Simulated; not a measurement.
## Electronic structure of H₈OSi₃ in real space

Input file:

```
crystal:
  periodic: [false, false, false]
  atoms:
    - { symbol: Si, position_ang: [0.0, 0.0, 0.0] }
    - { symbol: O, position_ang: [1.0382, 0.0, 1.5673] }
    - { symbol: Si, position_ang: [-0.2765, -0.4067, 2.5309] }
    - { symbol: H, position_ang: [-1.2008, -1.2403, 1.7677] }
    - { symbol: H, position_ang: [0.1876, -1.1432, 3.7029] }
    - { symbol: H, position_ang: [-0.9605, 0.8095, 2.9606] }
    - { symbol: H, position_ang: [1.629, 0.0, 0.3193] }
    - { symbol: H, position_ang: [-0.6877, 1.1914, -0.4862] }
    - { symbol: Si, position_ang: [-1.0456, -1.8115, -0.7393] }
    - { symbol: H, position_ang: [-1.7029, -2.4846, 0.3772] }
    - { symbol: H, position_ang: [-2.0454, -1.4265, -1.7311] }
    - { symbol: H, position_ang: [-0.0777, -2.7173, -1.3511] }
basis:
  gaussian: { orbitals: "6-31G*" }
hamiltonian:
  xc: hf
relax:
  f_tol: 0.15
  max_steps: 25
  restrain:
    - { distance: [1, 6], at: 2.21, k: 30.0 }
    - { distance: [0, 1], at: 1.68, k: 30.0 }
    - { distance: [0, 6], at: 1.46, k: 30.0 }
output:
  orbitals: {}
```

Run with:

```sh
dft run input.yaml --threads 1 --pin off --max-ram 2048MiB --backend cpu --events-out ev --progress --plain --runs-dir out
```

The fields are those of the run's last geometry, not of the input's.

Not at a stationary point (largest force 1.3 eV/Å).

Computed with an electronic-structure code, RHF/6-31G*.

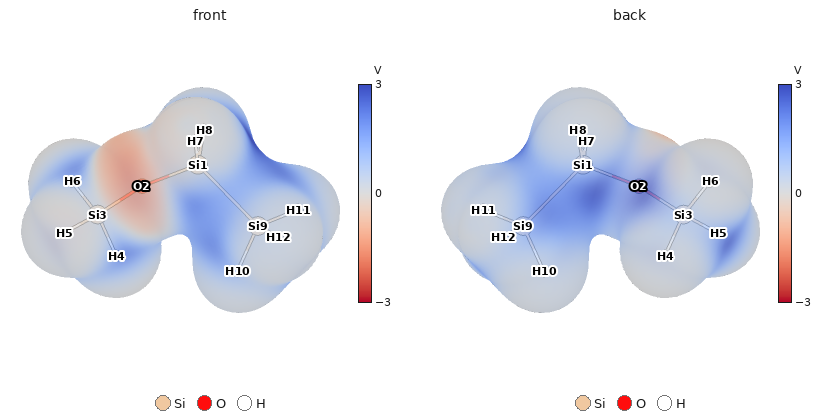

Figure 1. The electrostatic potential painted on the density surface at 0.004 e/bohr³, seen from the front and from behind; the colour scale runs from red (negative) to blue (positive).

Describe the electrostatic potential map.

Answer. The most negative region (about −1.3 V) lies over O2, the most positive (about +2.7 V) over Si1. O2 is a likely acceptor of a hydrogen bond.

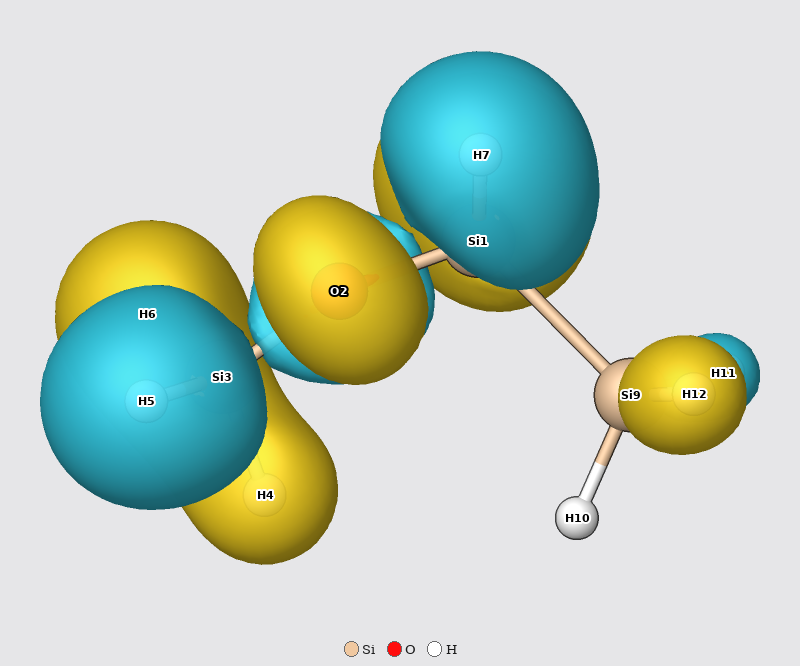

Figure 2. The HOMO−1 at ±0.06 Å⁻³ᐟ² (yellow and cyan are the two phases), seen at a tilt.

What is the character of this orbital?

Answer. By Hirshfeld shares it lies mainly on O2 (about 25 %), Si1 (about 15 %), Si3 (about 15 %), H5 (about 10 %), H8 (about 10 %) and H7 (about 10 %). Its energy is −12.12 eV.

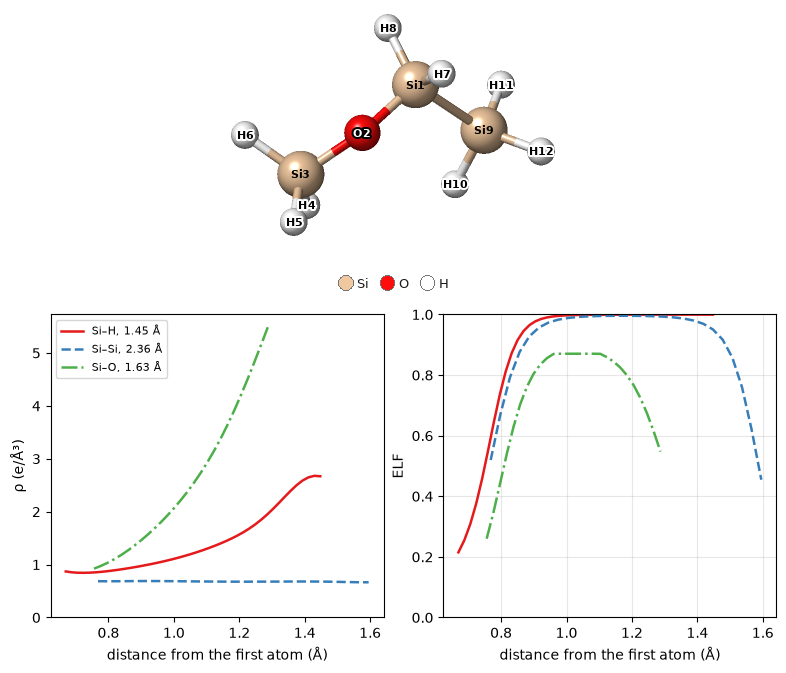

Figure 3. Electron density and ELF along straight lines between neighbouring atoms. The curves leave out the atomic cores. The structure is drawn too.

Compare the contacts.

Answer. Si–H (1.45 Å): the density is about 0.84 e/Å³ at the midpoint; the ELF climbs to about 1 towards the hydrogen, as it does in any bond to H.
Si–Si (2.36 Å): ρ is about 0.68 e/Å³ halfway; the ELF peaks at about 1 between the atoms; a shared electron pair.
Si–O (1.63 Å): the density is about 1.1 e/Å³ at the midpoint; the ELF peaks at about 0.85 between the atoms (a shared but strongly polarised pair).

Cost: the run behind this (12 atoms in its input) took 24 s on one thread of Intel Xeon Platinum 8488C (Sapphire Rapids), with a peak memory of 0.18 GiB. The host was shared with other jobs. The program was a development build.
